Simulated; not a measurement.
# Molecular dynamics of GaH₃ClF (part 1 of 3)

System: GaH₃ClF.
Method: RKS revPBE/def2-SVP.

It belongs to a series of runs on one base structure; here: dynamics from the highest image of the converged band. Figures and captions count atoms from 1; the log counts them from 0 in places.

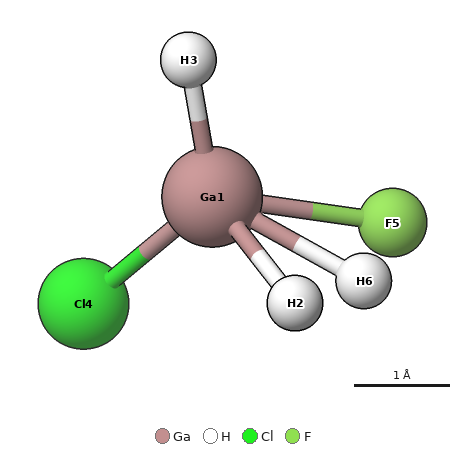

Fig. 1: The structure as given in the input (ball-and-stick view, seen at a tilt; atoms are numbered from 1 in the order of the input). Sticks mark near contacts. Bond lengths as drawn: Cl–Ga 2.17 Å, F–Ga 2.02 Å and Ga–H 1.56 to 1.86 Å.

**Summary**

- outcome: finished
- mean temperature over the second half: 1445 K
- trajectory: 200 steps, 100 fs
- ensemble: nve
- temperature in the input: 100.0 K
- time step: 0.5 fs
- potential energy (last step): −67647.9229 eV
- mean-field energy (last step): −67647.9229 eV
- largest force (length of the vector) (last step): 4.055 eV/Å
- hardware: 1 thread of Intel Xeon @ 2.50GHz (Skylake/Cascade Lake), 32 GiB of memory available, shared host
- wall time: 5.6 min
- peak memory: 0.18 GiB

So short a trajectory is not equilibrated.

**Input**
```yaml
crystal:
  periodic: [false, false, false]
  atoms:
    - { symbol: Ga, position_ang: [-0.053997, -0.27105, -0.109754] }
    - { symbol: H, position_ang: [-0.147758, 0.214056, 1.605259] }
    - { symbol: H, position_ang: [1.301477, -0.000134, -0.835189] }
    - { symbol: Cl, position_ang: [-2.020753, -0.124532, -1.010106] }
    - { symbol: F, position_ang: [0.025861, -1.88299, 1.099536] }
    - { symbol: H, position_ang: [-0.078331, -0.82345, 1.667555] }
basis:
  gaussian: { orbitals: def2-SVP }
hamiltonian:
  xc: revpbe
md:
  timestep: 0.5
  n_steps: 200
  ensemble: nve
  temperature: 100.0
  initial_velocities: maxwell_boltzmann
  seed: 6990
```

Launched with:
```bash
dft run input.yaml --threads 1 --pin off --max-ram 2048MiB --backend cpu --events-out ev --progress --plain --runs-dir out
```

**What the program printed**
```
Engine: dft, x86_64-unknown-linux-gnu
Functional definition: revPBE
  parameter kappa = 1.245
  parameter beta = 0.06672455060314922
  exchange = pbe_x(kappa = kappa, mu = beta*pi^2/3)
  correlation = pbe_c(beta = beta)
872 factors; their error is unknown
mean field evaluation 1: about -67644.7917 eV, gradient 4.2e1 eV
mean field evaluation 2: about -67633.4873 eV, gradient 9.5e1 eV
mean field evaluation 4: about -67647.3633 eV, gradient 4.1e0 eV
mean field evaluation 8: about -67647.3411 eV, gradient 1.4e-1 eV
mean field evaluation 16: about -67647.3411 eV, gradient 1.1e-5 eV
mean field -67647.34110827 eV, -2485.9939327143 hartree, gradient 1.1e-5 eV, S^2 0.000000; 0 other end points of the search recorded, 0 dependent functions left out
the calculation of the forces begins
reference -67647.34115347 eV, -2485.9939343752 hartree; 30, 30 occupied and 49, 49 virtual orbitals, 872 factors
md step     0: t =     0.00 fs  T =   100.0 K  F+E_penalty+E_count = -67647.34110827 eV  E_kin = 0.051704 eV  conserved = -67647.28940427 eV  (25 SCF iters)
these checks for a lower state are left out or cut short: starts, cluster_reference, orbital_swaps, neighbouring_geometries, increment
872 factors; their error is unknown
mean field -67647.34054755 eV, -2485.9939121083 hartree, gradient 7.3e-6 eV, S^2 0.000000; 0 other end points of the search recorded, 0 dependent functions left out
the calculation of the forces begins
reference -67647.34059275 eV, -2485.9939137691 hartree; 30, 30 occupied and 49, 49 virtual orbitals, 872 factors
md step     1: t =     0.50 fs  T =    98.9 K  F+E_penalty+E_count = -67647.34054755 eV  E_kin = 0.051148 eV  conserved = -67647.28939990 eV  (30 SCF iters)
[... from here on the SCF iterations and repeated set-up lines of each step are left out, up to the last step ...]
md step     2: t =     1.00 fs  T =    95.6 K  F+E_penalty+E_count = -67647.33881076 eV  E_kin = 0.049422 eV  conserved = -67647.28938871 eV  (30 SCF iters)
md step     3: t =     1.50 fs  T =    90.3 K  F+E_penalty+E_count = -67647.33607294 eV  E_kin = 0.046701 eV  conserved = -67647.28937219 eV  (30 SCF iters)
md step     4: t =     2.00 fs  T =    83.6 K  F+E_penalty+E_count = -67647.33259372 eV  E_kin = 0.043241 eV  conserved = -67647.28935224 eV  (30 SCF iters)
md step     5: t =     2.50 fs  T =    76.1 K  F+E_penalty+E_count = -67647.32868758 eV  E_kin = 0.039357 eV  conserved = -67647.28933105 eV  (30 SCF iters)
md step     6: t =     3.00 fs  T =    68.4 K  F+E_penalty+E_count = -67647.32468929 eV  E_kin = 0.035378 eV  conserved = -67647.28931082 eV  (30 SCF iters)
md step     7: t =     3.50 fs  T =    61.2 K  F+E_penalty+E_count = -67647.32091911 eV  E_kin = 0.031625 eV  conserved = -67647.28929362 eV  (30 SCF iters)
md step     8: t =     4.00 fs  T =    54.9 K  F+E_penalty+E_count = -67647.31765088 eV  E_kin = 0.028370 eV  conserved = -67647.28928052 eV  (21 SCF iters)
md step     9: t =     4.50 fs  T =    49.9 K  F+E_penalty+E_count = -67647.31508922 eV  E_kin = 0.025816 eV  conserved = -67647.28927307 eV  (23 SCF iters)
md step    10: t =     5.00 fs  T =    46.6 K  F+E_penalty+E_count = -67647.31335268 eV  E_kin = 0.024082 eV  conserved = -67647.28927114 eV  (22 SCF iters)
md step    11: t =     5.50 fs  T =    44.9 K  F+E_penalty+E_count = -67647.31247134 eV  E_kin = 0.023197 eV  conserved = -67647.28927473 eV  (22 SCF iters)
md step    12: t =     6.00 fs  T =    44.7 K  F+E_penalty+E_count = -67647.31239122 eV  E_kin = 0.023109 eV  conserved = -67647.28928231 eV  (21 SCF iters)
md step    13: t =     6.50 fs  T =    45.8 K  F+E_penalty+E_count = -67647.31299183 eV  E_kin = 0.023699 eV  conserved = -67647.28929279 eV  (21 SCF iters)
md step    14: t =     7.00 fs  T =    48.0 K  F+E_penalty+E_count = -67647.31410723 eV  E_kin = 0.024803 eV  conserved = -67647.28930442 eV  (21 SCF iters)
md step    15: t =     7.50 fs  T =    50.7 K  F+E_penalty+E_count = -67647.31555336 eV  E_kin = 0.026238 eV  conserved = -67647.28931533 eV  (31 SCF iters)
md step    16: t =     8.00 fs  T =    53.8 K  F+E_penalty+E_count = -67647.31715629 eV  E_kin = 0.027832 eV  conserved = -67647.28932411 eV  (30 SCF iters)
md step    17: t =     8.50 fs  T =    57.0 K  F+E_penalty+E_count = -67647.31877732 eV  E_kin = 0.029448 eV  conserved = -67647.28932903 eV  (30 SCF iters)
md step    18: t =     9.00 fs  T =    60.0 K  F+E_penalty+E_count = -67647.32033565 eV  E_kin = 0.031006 eV  conserved = -67647.28932982 eV  (26 SCF iters)
md step    19: t =     9.50 fs  T =    62.8 K  F+E_penalty+E_count = -67647.32182009 eV  E_kin = 0.032494 eV  conserved = -67647.28932598 eV  (30 SCF iters)
md step    20: t =    10.00 fs  T =    65.7 K  F+E_penalty+E_count = -67647.32329372 eV  E_kin = 0.033976 eV  conserved = -67647.28931758 eV  (30 SCF iters)
md step    21: t =    10.50 fs  T =    68.8 K  F+E_penalty+E_count = -67647.32488846 eV  E_kin = 0.035582 eV  conserved = -67647.28930607 eV  (30 SCF iters)
md step    22: t =    11.00 fs  T =    72.5 K  F+E_penalty+E_count = -67647.32678756 eV  E_kin = 0.037495 eV  conserved = -67647.28929277 eV  (30 SCF iters)
md step    23: t =    11.50 fs  T =    77.2 K  F+E_penalty+E_count = -67647.32920254 eV  E_kin = 0.039923 eV  conserved = -67647.28927942 eV  (30 SCF iters)
md step    24: t =    12.00 fs  T =    83.3 K  F+E_penalty+E_count = -67647.33234523 eV  E_kin = 0.043077 eV  conserved = -67647.28926780 eV  (30 SCF iters)
md step    25: t =    12.50 fs  T =    91.2 K  F+E_penalty+E_count = -67647.33640002 eV  E_kin = 0.047140 eV  conserved = -67647.28925967 eV  (30 SCF iters)
md step    26: t =    13.00 fs  T =   101.0 K  F+E_penalty+E_count = -67647.34149945 eV  E_kin = 0.052244 eV  conserved = -67647.28925564 eV  (30 SCF iters)
md step    27: t =    13.50 fs  T =   113.1 K  F+E_penalty+E_count = -67647.34770908 eV  E_kin = 0.058453 eV  conserved = -67647.28925654 eV  (30 SCF iters)
md step    28: t =    14.00 fs  T =   127.2 K  F+E_penalty+E_count = -67647.35501828 eV  E_kin = 0.065756 eV  conserved = -67647.28926261 eV  (30 SCF iters)
md step    29: t =    14.50 fs  T =   143.2 K  F+E_penalty+E_count = -67647.36333869 eV  E_kin = 0.074065 eV  conserved = -67647.28927390 eV  (30 SCF iters)
md step    30: t =    15.00 fs  T =   160.9 K  F+E_penalty+E_count = -67647.37250648 eV  E_kin = 0.083216 eV  conserved = -67647.28929048 eV  (30 SCF iters)
md step    31: t =    15.50 fs  T =   179.8 K  F+E_penalty+E_count = -67647.38228644 eV  E_kin = 0.092974 eV  conserved = -67647.28931231 eV  (28 SCF iters)
md step    32: t =    16.00 fs  T =   199.3 K  F+E_penalty+E_count = -67647.39237890 eV  E_kin = 0.103040 eV  conserved = -67647.28933883 eV  (28 SCF iters)
md step    33: t =    16.50 fs  T =   218.7 K  F+E_penalty+E_count = -67647.40243698 eV  E_kin = 0.113069 eV  conserved = -67647.28936786 eV  (29 SCF iters)
md step    34: t =    17.00 fs  T =   237.3 K  F+E_penalty+E_count = -67647.41210871 eV  E_kin = 0.122715 eV  conserved = -67647.28939404 eV  (28 SCF iters)
md step    35: t =    17.50 fs  T =   254.7 K  F+E_penalty+E_count = -67647.42112436 eV  E_kin = 0.131715 eV  conserved = -67647.28940895 eV  (28 SCF iters)
md step    36: t =    18.00 fs  T =   270.8 K  F+E_penalty+E_count = -67647.42943533 eV  E_kin = 0.140036 eV  conserved = -67647.28939978 eV  (26 SCF iters)
md step    37: t =    18.50 fs  T =   286.3 K  F+E_penalty+E_count = -67647.43739139 eV  E_kin = 0.148035 eV  conserved = -67647.28935609 eV  (27 SCF iters)
md step    38: t =    19.00 fs  T =   302.9 K  F+E_penalty+E_count = -67647.44587221 eV  E_kin = 0.156593 eV  conserved = -67647.28927876 eV  (27 SCF iters)
md step    39: t =    19.50 fs  T =   323.1 K  F+E_penalty+E_count = -67647.45624268 eV  E_kin = 0.167055 eV  conserved = -67647.28918734 eV  (27 SCF iters)
md step    40: t =    20.00 fs  T =   349.9 K  F+E_penalty+E_count = -67647.47002251 eV  E_kin = 0.180903 eV  conserved = -67647.28911941 eV  (28 SCF iters)
md step    41: t =    20.50 fs  T =   385.3 K  F+E_penalty+E_count = -67647.48830578 eV  E_kin = 0.199193 eV  conserved = -67647.28911279 eV  (27 SCF iters)
md step    42: t =    21.00 fs  T =   429.4 K  F+E_penalty+E_count = -67647.51119910 eV  E_kin = 0.222019 eV  conserved = -67647.28918023 eV  (26 SCF iters)
md step    43: t =    21.50 fs  T =   480.3 K  F+E_penalty+E_count = -67647.53764871 eV  E_kin = 0.248353 eV  conserved = -67647.28929614 eV  (27 SCF iters)
md step    44: t =    22.00 fs  T =   534.6 K  F+E_penalty+E_count = -67647.56583847 eV  E_kin = 0.276428 eV  conserved = -67647.28941025 eV  (26 SCF iters)
md step    45: t =    22.50 fs  T =   588.9 K  F+E_penalty+E_count = -67647.59396369 eV  E_kin = 0.304488 eV  conserved = -67647.28947541 eV  (26 SCF iters)
md step    46: t =    23.00 fs  T =   641.1 K  F+E_penalty+E_count = -67647.62095653 eV  E_kin = 0.331485 eV  conserved = -67647.28947164 eV  (27 SCF iters)
md step    47: t =    23.50 fs  T =   691.2 K  F+E_penalty+E_count = -67647.64681235 eV  E_kin = 0.357403 eV  conserved = -67647.28940968 eV  (27 SCF iters)
md step    48: t =    24.00 fs  T =   741.0 K  F+E_penalty+E_count = -67647.67244145 eV  E_kin = 0.383120 eV  conserved = -67647.28932142 eV  (28 SCF iters)
md step    49: t =    24.50 fs  T =   792.9 K  F+E_penalty+E_count = -67647.69918286 eV  E_kin = 0.409937 eV  conserved = -67647.28924624 eV  (27 SCF iters)
md step    50: t =    25.00 fs  T =   849.0 K  F+E_penalty+E_count = -67647.72819004 eV  E_kin = 0.438970 eV  conserved = -67647.28921994 eV  (27 SCF iters)
md step    51: t =    25.50 fs  T =   910.2 K  F+E_penalty+E_count = -67647.75987217 eV  E_kin = 0.470607 eV  conserved = -67647.28926533 eV  (27 SCF iters)
md step    52: t =    26.00 fs  T =   975.1 K  F+E_penalty+E_count = -67647.79354716 eV  E_kin = 0.504163 eV  conserved = -67647.28938387 eV  (27 SCF iters)
md step    53: t =    26.50 fs  T =  1040.4 K  F+E_penalty+E_count = -67647.82745766 eV  E_kin = 0.537915 eV  conserved = -67647.28954313 eV  (27 SCF iters)
md step    54: t =    27.00 fs  T =  1101.7 K  F+E_penalty+E_count = -67647.85930478 eV  E_kin = 0.569630 eV  conserved = -67647.28967508 eV  (27 SCF iters)
md step    55: t =    27.50 fs  T =  1155.8 K  F+E_penalty+E_count = -67647.88730705 eV  E_kin = 0.597610 eV  conserved = -67647.28969710 eV  (27 SCF iters)
md step    56: t =    28.00 fs  T =  1202.7 K  F+E_penalty+E_count = -67647.91142253 eV  E_kin = 0.621856 eV  conserved = -67647.28956614 eV  (26 SCF iters)
md step    57: t =    28.50 fs  T =  1246.6 K  F+E_penalty+E_count = -67647.93388491 eV  E_kin = 0.644542 eV  conserved = -67647.28934273 eV  (27 SCF iters)
md step    58: t =    29.00 fs  T =  1293.9 K  F+E_penalty+E_count = -67647.95817750 eV  E_kin = 0.668989 eV  conserved = -67647.28918810 eV  (27 SCF iters)
md step    59: t =    29.50 fs  T =  1348.8 K  F+E_penalty+E_count = -67647.98663558 eV  E_kin = 0.697399 eV  conserved = -67647.28923668 eV  (27 SCF iters)
md step    60: t =    30.00 fs  T =  1410.0 K  F+E_penalty+E_count = -67648.01848931 eV  E_kin = 0.729022 eV  conserved = -67647.28946754 eV  (27 SCF iters)
md step    61: t =    30.50 fs  T =  1470.8 K  F+E_penalty+E_count = -67648.05019591 eV  E_kin = 0.760476 eV  conserved = -67647.28971962 eV  (28 SCF iters)
md step    62: t =    31.00 fs  T =  1524.1 K  F+E_penalty+E_count = -67648.07783819 eV  E_kin = 0.788003 eV  conserved = -67647.28983526 eV  (28 SCF iters)
md step    63: t =    31.50 fs  T =  1566.1 K  F+E_penalty+E_count = -67648.09951409 eV  E_kin = 0.809741 eV  conserved = -67647.28977331 eV  (29 SCF iters)
md step    64: t =    32.00 fs  T =  1598.4 K  F+E_penalty+E_count = -67648.11605215 eV  E_kin = 0.826453 eV  conserved = -67647.28959947 eV  (28 SCF iters)
md step    65: t =    32.50 fs  T =  1625.9 K  F+E_penalty+E_count = -67648.13007271 eV  E_kin = 0.840654 eV  conserved = -67647.28941877 eV  (28 SCF iters)
md step    66: t =    33.00 fs  T =  1653.7 K  F+E_penalty+E_count = -67648.14436944 eV  E_kin = 0.855050 eV  conserved = -67647.28931967 eV  (28 SCF iters)
md step    67: t =    33.50 fs  T =  1684.9 K  F+E_penalty+E_count = -67648.16050095 eV  E_kin = 0.871154 eV  conserved = -67647.28934707 eV  (27 SCF iters)
md step    68: t =    34.00 fs  T =  1718.5 K  F+E_penalty+E_count = -67648.17805041 eV  E_kin = 0.888553 eV  conserved = -67647.28949694 eV  (27 SCF iters)
md step    69: t =    34.50 fs  T =  1750.3 K  F+E_penalty+E_count = -67648.19470983 eV  E_kin = 0.905000 eV  conserved = -67647.28971003 eV  (27 SCF iters)
md step    70: t =    35.00 fs  T =  1774.3 K  F+E_penalty+E_count = -67648.20724615 eV  E_kin = 0.917366 eV  conserved = -67647.28987990 eV  (27 SCF iters)
md step    71: t =    35.50 fs  T =  1785.7 K  F+E_penalty+E_count = -67648.21318585 eV  E_kin = 0.923295 eV  conserved = -67647.28989096 eV  (27 SCF iters)
md step    72: t =    36.00 fs  T =  1784.9 K  F+E_penalty+E_count = -67648.21255401 eV  E_kin = 0.922855 eV  conserved = -67647.28969896 eV  (27 SCF iters)
md step    73: t =    36.50 fs  T =  1777.4 K  F+E_penalty+E_count = -67648.20841515 eV  E_kin = 0.919002 eV  conserved = -67647.28941278 eV  (27 SCF iters)
md step    74: t =    37.00 fs  T =  1771.4 K  F+E_penalty+E_count = -67648.20515418 eV  E_kin = 0.915905 eV  conserved = -67647.28924905 eV  (27 SCF iters)
md step    75: t =    37.50 fs  T =  1771.4 K  F+E_penalty+E_count = -67648.20525004 eV  E_kin = 0.915903 eV  conserved = -67647.28934731 eV  (26 SCF iters)
md step    76: t =    38.00 fs  T =  1774.8 K  F+E_penalty+E_count = -67648.20725074 eV  E_kin = 0.917625 eV  conserved = -67647.28962610 eV  (27 SCF iters)
md step    77: t =    38.50 fs  T =  1773.7 K  F+E_penalty+E_count = -67648.20696407 eV  E_kin = 0.917097 eV  conserved = -67647.28986682 eV  (27 SCF iters)
md step    78: t =    39.00 fs  T =  1761.5 K  F+E_penalty+E_count = -67648.20069076 eV  E_kin = 0.910777 eV  conserved = -67647.28991379 eV  (28 SCF iters)
md step    79: t =    39.50 fs  T =  1736.5 K  F+E_penalty+E_count = -67648.18761262 eV  E_kin = 0.897842 eV  conserved = -67647.28977055 eV  (27 SCF iters)
md step    80: t =    40.00 fs  T =  1702.6 K  F+E_penalty+E_count = -67648.16985736 eV  E_kin = 0.880313 eV  conserved = -67647.28954438 eV  (27 SCF iters)
md step    81: t =    40.50 fs  T =  1666.3 K  F+E_penalty+E_count = -67648.15091002 eV  E_kin = 0.861554 eV  conserved = -67647.28935641 eV  (27 SCF iters)
md step    82: t =    41.00 fs  T =  1633.2 K  F+E_penalty+E_count = -67648.13371619 eV  E_kin = 0.844429 eV  conserved = -67647.28928720 eV  (27 SCF iters)
md step    83: t =    41.50 fs  T =  1605.3 K  F+E_penalty+E_count = -67648.11937571 eV  E_kin = 0.830016 eV  conserved = -67647.28936010 eV  (27 SCF iters)
md step    84: t =    42.00 fs  T =  1580.6 K  F+E_penalty+E_count = -67648.10675630 eV  E_kin = 0.817217 eV  conserved = -67647.28953911 eV  (27 SCF iters)
md step    85: t =    42.50 fs  T =  1553.8 K  F+E_penalty+E_count = -67648.09308716 eV  E_kin = 0.803356 eV  conserved = -67647.28973152 eV  (28 SCF iters)
md step    86: t =    43.00 fs  T =  1519.5 K  F+E_penalty+E_count = -67648.07545245 eV  E_kin = 0.785642 eV  conserved = -67647.28981065 eV  (27 SCF iters)
md step    87: t =    43.50 fs  T =  1475.9 K  F+E_penalty+E_count = -67648.05275705 eV  E_kin = 0.763076 eV  conserved = -67647.28968056 eV  (28 SCF iters)
md step    88: t =    44.00 fs  T =  1426.8 K  F+E_penalty+E_count = -67648.02710837 eV  E_kin = 0.737735 eV  conserved = -67647.28937370 eV  (27 SCF iters)
md step    89: t =    44.50 fs  T =  1381.2 K  F+E_penalty+E_count = -67648.00321861 eV  E_kin = 0.714139 eV  conserved = -67647.28907936 eV  (27 SCF iters)
md step    90: t =    45.00 fs  T =  1347.1 K  F+E_penalty+E_count = -67647.98552845 eV  E_kin = 0.696517 eV  conserved = -67647.28901130 eV  (28 SCF iters)
md step    91: t =    45.50 fs  T =  1326.5 K  F+E_penalty+E_count = -67647.97507692 eV  E_kin = 0.685875 eV  conserved = -67647.28920174 eV  (28 SCF iters)
md step    92: t =    46.00 fs  T =  1314.3 K  F+E_penalty+E_count = -67647.96903594 eV  E_kin = 0.679566 eV  conserved = -67647.28946945 eV  (27 SCF iters)
md step    93: t =    46.50 fs  T =  1303.1 K  F+E_penalty+E_count = -67647.96335178 eV  E_kin = 0.673748 eV  conserved = -67647.28960402 eV  (27 SCF iters)
md step    94: t =    47.00 fs  T =  1288.8 K  F+E_penalty+E_count = -67647.95590221 eV  E_kin = 0.666368 eV  conserved = -67647.28953391 eV  (27 SCF iters)
md step    95: t =    47.50 fs  T =  1273.3 K  F+E_penalty+E_count = -67647.94767002 eV  E_kin = 0.658337 eV  conserved = -67647.28933303 eV  (25 SCF iters)
md step    96: t =    48.00 fs  T =  1262.2 K  F+E_penalty+E_count = -67647.94171224 eV  E_kin = 0.652584 eV  conserved = -67647.28912832 eV  (26 SCF iters)
md step    97: t =    48.50 fs  T =  1261.4 K  F+E_penalty+E_count = -67647.94121243 eV  E_kin = 0.652189 eV  conserved = -67647.28902363 eV  (28 SCF iters)
md step    98: t =    49.00 fs  T =  1274.1 K  F+E_penalty+E_count = -67647.94781892 eV  E_kin = 0.658751 eV  conserved = -67647.28906806 eV  (28 SCF iters)
md step    99: t =    49.50 fs  T =  1298.9 K  F+E_penalty+E_count = -67647.96083383 eV  E_kin = 0.671583 eV  conserved = -67647.28925070 eV  (26 SCF iters)
md step   100: t =    50.00 fs  T =  1330.4 K  F+E_penalty+E_count = -67647.97739068 eV  E_kin = 0.687889 eV  conserved = -67647.28950136 eV  (26 SCF iters)
md step   101: t =    50.50 fs  T =  1361.4 K  F+E_penalty+E_count = -67647.99359878 eV  E_kin = 0.703897 eV  conserved = -67647.28970164 eV  (26 SCF iters)
md step   102: t =    51.00 fs  T =  1386.1 K  F+E_penalty+E_count = -67648.00641831 eV  E_kin = 0.716689 eV  conserved = -67647.28972898 eV  (25 SCF iters)
md step   103: t =    51.50 fs  T =  1404.1 K  F+E_penalty+E_count = -67648.01550775 eV  E_kin = 0.725963 eV  conserved = -67647.28954442 eV  (25 SCF iters)
```
